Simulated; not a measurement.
## Run report: SiN₂H₆O (charge −1), geometry relaxation (part 1 of 2)

- system: SiN₂H₆O, charge −1, multiplicity 2
- method: r2SCAN/def2-SVP, UKS

The geometry comes from this level: PBE0-D4/def2-TZVP.

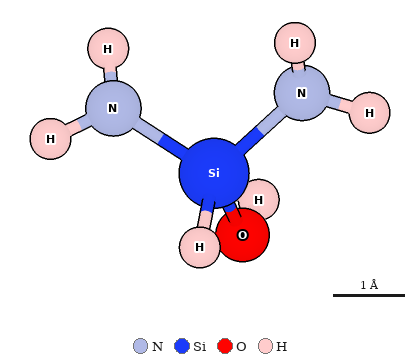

Fig. 1: The structure as given in the input (ball-and-stick view, seen at a tilt).

Input
```yaml
crystal:
  periodic: [false, false, false]
  atoms:
    - {symbol: "N", position_ang: [-0.775500, 1.215500, -0.137800]}
    - {symbol: Si, position_ang: [0.492300, 0.085700, 0.087100]}
    - {symbol: "N", position_ang: [-0.248600, -1.249800, 0.847400]}
    - {symbol: O, position_ang: [1.206700, -0.118300, -1.384200]}
    - {symbol: H, position_ang: [-0.620700, 2.036300, -0.700200]}
    - {symbol: H, position_ang: [-1.413200, 1.405300, 0.618200]}
    - {symbol: H, position_ang: [1.642700, 0.459500, 0.944000]}
    - {symbol: H, position_ang: [-1.123500, -1.625000, 0.519700]}
    - {symbol: H, position_ang: [0.302300, -1.942900, 1.325300]}
    - {symbol: H, position_ang: [0.620800, -0.317400, -2.116600]}
basis:
  gaussian:
    orbitals: def2-SVP
total_charge: -1
magnetization:
  spin_polarized: true
  initial_magnetization: 1
hamiltonian:
  xc: {name: r2SCAN}
relax: {}
```

Launch command:
```bash
dft run in.yaml --threads 1 --pin off --max-ram 3480MiB --events-out events.jsonl --progress --plain --runs-dir runs
```

Log
```
The last accepted step is kept in runs//last_step.txt (removed where the run ends without a failure and the disk answers)
Functional definition: r2SCAN
  name "r2SCAN"
  parameter k0 = 0.174
  parameter k1 = 0.065
  parameter a1 = 4.9479
  exchange = r2scan_x(k0 = k0, k1 = k1, a1 = a1)
  correlation = r2scan_c
1031 factors; their error is unknown
mean field evaluation 1: about -12985.1386 eV, gradient 4.2e1 eV
mean field evaluation 2: about -12971.4689 eV, gradient 6.7e1 eV
mean field evaluation 4: about -12992.0692 eV, gradient 6.6e0 eV
mean field evaluation 8: about -12992.2782 eV, gradient 2.2e-1 eV
mean field evaluation 16: about -12992.2196 eV, gradient 1.6e-3 eV
mean field evaluation 32: about -12991.6729 eV, gradient 1.6e0 eV
mean field -12992.21959473 eV, -477.4552636636 hartree, gradient 4.7e-5 eV, S^2 0.752840; 4 other end points of the search recorded, 0 dependent functions left out
the calculation of the forces begins
reference -12992.21960735 eV, -477.4552641273 hartree; 22, 21 occupied and 68, 69 virtual orbitals, 1031 factors
relax step   1: F+E_penalty+E_count = -12992.21959473 eV  Δ(F+E_penalty+E_count) = +0.000e0 eV  max|allowed force component| = 2.044e0 eV/Å  Δτ_max = 0.0000 Å  (83 SCF iters, accepted)
these checks for a lower state are left out or cut short: starts, cluster_reference, orbital_swaps, neighbouring_geometries, increment
1031 factors; their error is unknown
mean field -12992.40039667 eV, -477.4619080125 hartree, gradient 2.1e-5 eV, S^2 0.753084; 0 other end points of the search recorded, 0 dependent functions left out
[... from here on the field's lines of each further geometry are left out, up to the last ...]
relax step   2: F+E_penalty+E_count = -12992.40039667 eV  Δ(F+E_penalty+E_count) = -1.808e-1 eV  max|allowed force component| = 1.071e0 eV/Å  Δτ_max = 0.0542 Å  (40 SCF iters, accepted)
relax step   3: F+E_penalty+E_count = -12992.47972723 eV  Δ(F+E_penalty+E_count) = -7.933e-2 eV  max|allowed force component| = 3.779e-1 eV/Å  Δτ_max = 0.0878 Å  (39 SCF iters, accepted)
relax step   4: F+E_penalty+E_count = -12992.56696788 eV  Δ(F+E_penalty+E_count) = -8.724e-2 eV  max|allowed force component| = 7.280e-1 eV/Å  Δτ_max = 0.2000 Å  (43 SCF iters, accepted)
relax step   5: F+E_penalty+E_count = -12992.67587620 eV  Δ(F+E_penalty+E_count) = -1.089e-1 eV  max|allowed force component| = 1.368e0 eV/Å  Δτ_max = 0.1904 Å  (44 SCF iters, accepted)
relax step   6: F+E_penalty+E_count = -12992.76787221 eV  Δ(F+E_penalty+E_count) = -9.200e-2 eV  max|allowed force component| = 1.779e0 eV/Å  Δτ_max = 0.1947 Å  (40 SCF iters, accepted)
relax step   7: F+E_penalty+E_count = -12992.92585806 eV  Δ(F+E_penalty+E_count) = -1.580e-1 eV  max|allowed force component| = 8.024e-1 eV/Å  Δτ_max = 0.2000 Å  (40 SCF iters, accepted)
relax step   8: F+E_penalty+E_count = -12992.88995882 eV  Δ(F+E_penalty+E_count) = +3.590e-2 eV  max|allowed force component| = 9.563e-1 eV/Å  Δτ_max = 0.1997 Å  (39 SCF iters, rejected (line search))
relax step   9: F+E_penalty+E_count = -12993.00990742 eV  Δ(F+E_penalty+E_count) = -8.405e-2 eV  max|allowed force component| = 2.180e-1 eV/Å  Δτ_max = 0.0980 Å  (34 SCF iters, accepted)
relax step  10: F+E_penalty+E_count = -12993.04336848 eV  Δ(F+E_penalty+E_count) = -3.346e-2 eV  max|allowed force component| = 1.581e-1 eV/Å  Δτ_max = 0.1000 Å  (34 SCF iters, accepted)
relax step  11: F+E_penalty+E_count = -12993.07932280 eV  Δ(F+E_penalty+E_count) = -3.595e-2 eV  max|allowed force component| = 4.524e-1 eV/Å  Δτ_max = 0.1442 Å  (33 SCF iters, accepted)
relax step  12: F+E_penalty+E_count = -12993.13021985 eV  Δ(F+E_penalty+E_count) = -5.090e-2 eV  max|allowed force component| = 2.321e-1 eV/Å  Δτ_max = 0.2000 Å  (35 SCF iters, accepted)
relax step  13: F+E_penalty+E_count = -12993.16771416 eV  Δ(F+E_penalty+E_count) = -3.749e-2 eV  max|allowed force component| = 1.834e-1 eV/Å  Δτ_max = 0.2000 Å  (34 SCF iters, accepted)
relax step  14: F+E_penalty+E_count = -12993.17036077 eV  Δ(F+E_penalty+E_count) = -2.647e-3 eV  max|allowed force component| = 1.915e-1 eV/Å  Δτ_max = 0.1173 Å  (33 SCF iters, accepted)
relax step  15: F+E_penalty+E_count = -12993.17322272 eV  Δ(F+E_penalty+E_count) = -2.862e-3 eV  max|allowed force component| = 8.744e-2 eV/Å  Δτ_max = 0.0310 Å  (35 SCF iters, accepted)
relax step  16: F+E_penalty+E_count = -12993.17403937 eV  Δ(F+E_penalty+E_count) = -8.167e-4 eV  max|allowed force component| = 4.936e-2 eV/Å  Δτ_max = 0.0114 Å  (38 SCF iters, accepted)
relax step  17: F+E_penalty+E_count = -12993.17413312 eV  Δ(F+E_penalty+E_count) = -9.375e-5 eV  max|allowed force component| = 1.307e-2 eV/Å  Δτ_max = 0.0058 Å  (28 SCF iters, accepted)
the calculation of the forces begins
reference -12993.17416530 eV, -477.4903434849 hartree; 22, 21 occupied and 68, 69 virtual orbitals, 1031 factors
relax step  18: F+E_penalty+E_count = -12993.17415388 eV  Δ(F+E_penalty+E_count) = -2.076e-5 eV  max|allowed force component| = 2.323e-3 eV/Å  Δτ_max = 0.0015 Å  (30 SCF iters, accepted)
```

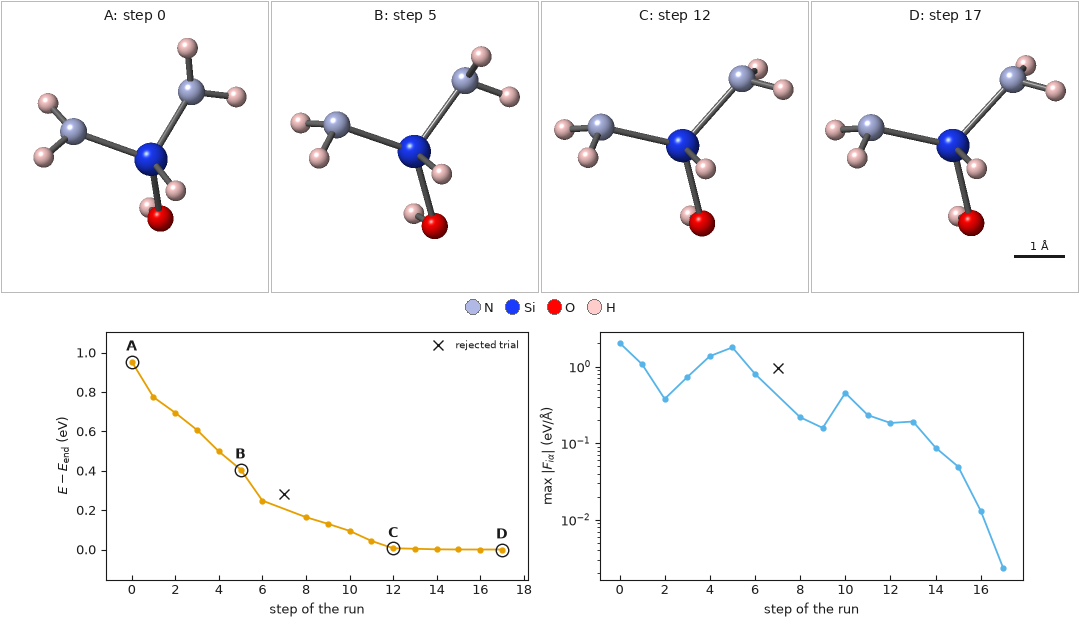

Fig. 2: Frames of the relaxation (ball-and-stick view, seen at a tilt) above the curves, on which the letters mark them (the first geometry is step 0 here and step 1 in the log).

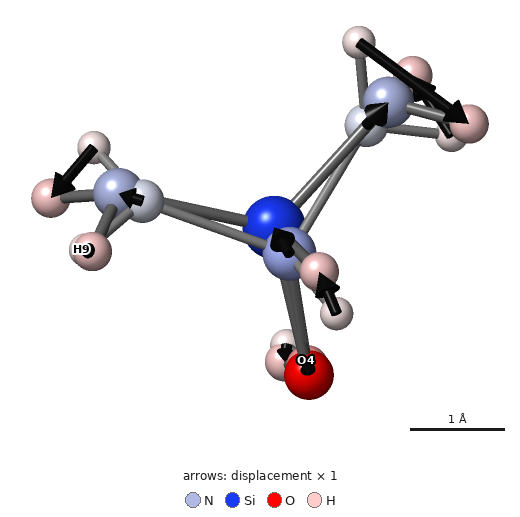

Fig. 3: Start (faint) and end (solid) with the displacements as black arrows, at true length (ball-and-stick view, seen at a tilt). The two geometries are laid on each other by the best rigid fit. The largest move after the best rigid fit is that of H6, 1.49 Å. Largest moves by element: H 1.49 Å, Si 0.45 Å, N 0.43 Å, O 0.14 Å. Among the contacts that change: Si2–O4 1.648 → 1.765 Å, N1–Si2 1.713 → 1.809 Å, Si2–H7 1.482 → 1.555 Å, N1–H6 1.007 → 1.029 Å. Among the angles that change: N1–Si2–H7 118.9° → 92.1°, Si2–O4–H10 116.3° → 101.2°, N3–Si2–H7 106.1° → 92.1°. The energy falls by 0.955 eV in 17 geometry steps. Largest force component: 2 eV/Å at the start, 0.0023 eV/Å at the end. The line search rejected the trial step at point 7 (counted from 0) and went back. (Atoms are counted from 1 in the order of the input.)

```
1031 factors; their error is unknown
mean field -12993.17415388 eV, -477.4903430652 hartree, gradient 1.3e-5 eV, S^2 0.753189; 1 other end points of the search recorded, 0 dependent functions left out
the calculation of the forces begins
reference -12993.17416530 eV, -477.4903434849 hartree; 22, 21 occupied and 68, 69 virtual orbitals, 1031 factors
Total energy: -12993.17416530 eV, -477.4903434849 hartree
Atom 0 at    -0.862103     1.512262     0.142944 Å, force     0.000508    -0.001846     0.000187 eV/Å
Atom 1 at     0.091137    -0.009768    -0.073349 Å, force     0.000581     0.000027    -0.000201 eV/Å
Atom 2 at    -0.425281    -1.490851     0.827632 Å, force    -0.000254     0.002055    -0.000644 eV/Å
Atom 3 at     1.392718    -0.091878    -1.262407 Å, force    -0.001035    -0.000568    -0.001713 eV/Å
Atom 4 at    -1.369074     1.798270    -0.695203 Å, force    -0.000545     0.000447    -0.000575 eV/Å
Atom 5 at    -0.282874     2.305403     0.449274 Å, force    -0.000002     0.001075     0.000471 eV/Å
Atom 6 at     1.092126     0.391229     1.046921 Å, force     0.000047     0.000036    -0.000410 eV/Å
Atom 7 at    -0.782863    -2.231417     0.223483 Å, force    -0.000405    -0.001031    -0.000329 eV/Å
Atom 8 at     0.327291    -1.888674     1.405368 Å, force     0.000397    -0.000861     0.000889 eV/Å
Atom 9 at     0.902223    -0.345675    -2.061763 Å, force     0.000709     0.000666     0.002323 eV/Å
Dipole moment:    -0.076890    -0.087974    -0.336781 e Å
```

Trajectory as extended XYZ (Å, eV, eV/Å), 18 frames, from step=1 to step=18
```
10
Properties=species:S:1:pos:R:3:forces:R:3 step=1 energy=-12992.21960
N    -0.7755    1.2155   -0.1378    0.0759  -0.6650  -0.1350
Si    0.4923    0.0857    0.0871   -0.7296  -0.0180  -0.3523
N    -0.2486   -1.2498    0.8474    0.1568   0.5978   0.5951
O     1.2067   -0.1183   -1.3842    2.0439   0.2099   0.3052
H    -0.6207    2.0363   -0.7002    0.2386   1.1397  -0.8716
H    -1.4132    1.4053    0.6182   -0.8529   0.2174   1.0204
H     1.6427    0.4595    0.9440    0.4892   0.1049   0.3662
H    -1.1235   -1.6250    0.5197   -0.8798  -0.3041  -0.4965
H     0.3023   -1.9429    1.3253    0.6589  -1.0045   0.5882
H     0.6208   -0.3174   -2.1166   -1.2008  -0.2781  -1.0198
10
Properties=species:S:1:pos:R:3:forces:R:3 step=2 energy=-12992.40040
N    -0.7879    1.2466   -0.1390   -0.1333  -0.1725  -0.0076
Si    0.4661    0.0780    0.0727   -0.3799   0.1145  -0.1759
N    -0.2483   -1.2656    0.8764   -0.1867   0.0045   0.4691
O     1.2315   -0.1267   -1.3887    1.0706   0.0104  -0.2207
H    -0.6222    2.0769   -0.7279    0.1201   0.3699  -0.3079
H    -1.4314    1.4523    0.6380   -0.2361   0.0784   0.3446
H     1.6361    0.4449    0.9497    0.1482   0.0214   0.1318
H    -1.1230   -1.6661    0.5235   -0.0947  -0.0246  -0.1960
H     0.3309   -1.9772    1.3415    0.2148  -0.3570   0.1451
H     0.6317   -0.3142   -2.1432   -0.5230  -0.0450  -0.1824
10
Properties=species:S:1:pos:R:3:forces:R:3 step=3 energy=-12992.47973
N    -0.8111    1.2759   -0.1448   -0.2030   0.1213   0.0348
Si    0.4280    0.0687    0.0572   -0.0312   0.0562  -0.1503
N    -0.2599   -1.2764    0.9287   -0.3391  -0.3779   0.2288
O     1.2594   -0.1487   -1.3923    0.2560  -0.0414  -0.3580
H    -0.6236    2.0993   -0.7698    0.0318  -0.1370   0.1103
H    -1.4171    1.5325    0.6706    0.1433  -0.0024  -0.0836
H     1.6064    0.4287    0.9582   -0.0820  -0.0021  -0.0346
H    -1.0843   -1.7286    0.4950    0.3516   0.1730   0.0499
H     0.3593   -2.0072    1.3507   -0.0848   0.1550  -0.1357
H     0.6261   -0.2952   -2.1506   -0.0425   0.0552   0.3383
10
Properties=species:S:1:pos:R:3:forces:R:3 step=4 energy=-12992.56697
N    -0.8415    1.3012   -0.1595   -0.4819   0.7280   0.0952
Si    0.3626    0.0266   -0.0149   -0.5220  -0.1315  -0.0876
N    -0.2963   -1.3040    0.9512   -0.3607  -0.5709   0.0026
O     1.2963   -0.1835   -1.4130    0.4273   0.1645  -0.2479
H    -0.5782    2.1245   -0.7603   -0.0509  -0.5256   0.3709
H    -1.2853    1.6559    0.7365    0.3309  -0.0903  -0.3530
H     1.4243    0.4690    0.9647    0.3379  -0.0305   0.0455
H    -0.9758   -1.8766    0.4156    0.4383   0.3153   0.2345
H     0.3948   -1.9589    1.3825   -0.1573   0.2673  -0.1288
H     0.5824   -0.3052   -2.0998    0.0384  -0.1263   0.0685
```

Time and hardware: the run behind this (10 atoms in its input) took 3.4 min of wall time on one thread of Arm Neoverse V2. The host was shared, so the time is rough. The program was a development build.
